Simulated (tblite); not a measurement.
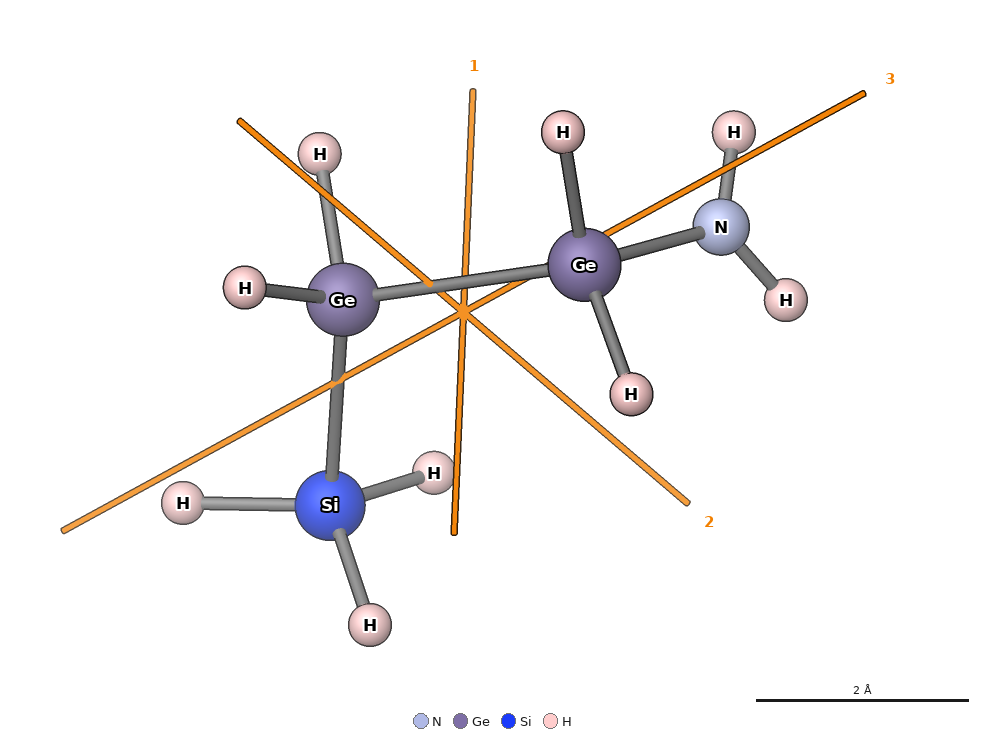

The three principal axes of inertia are drawn and numbered. Depth is shown by fading: the farther an atom, the more it takes the colour of the background. Charge +1, doublet. The computed structure is the end point of a GFN2-xTB optimisation. A GFN2-xTB frequency run at this geometry shows a minimum. Masses are those of the most abundant isotopes; constants are for the rigid equilibrium geometry.

**Which line is the a axis (least moment of inertia), which b and which c?**

a is line 3, b is line 2, c is line 1; the moments are 144, 553, 634 u Å².

**What kind of rotor is it, and what are its rotational constants in MHz?**

An asymmetric top (C1): A = 3520, B = 914, C = 797 MHz. Ray's parameter κ is −0.91, close to the prolate limit.

Run time: the GFN2-xTB harmonic vibrations run behind this (13 atoms in its input) took 0.3 s of wall time on one thread of Arm Neoverse V2, with a peak memory of 0.18 GiB. The host was shared with other jobs, which can slow a run.
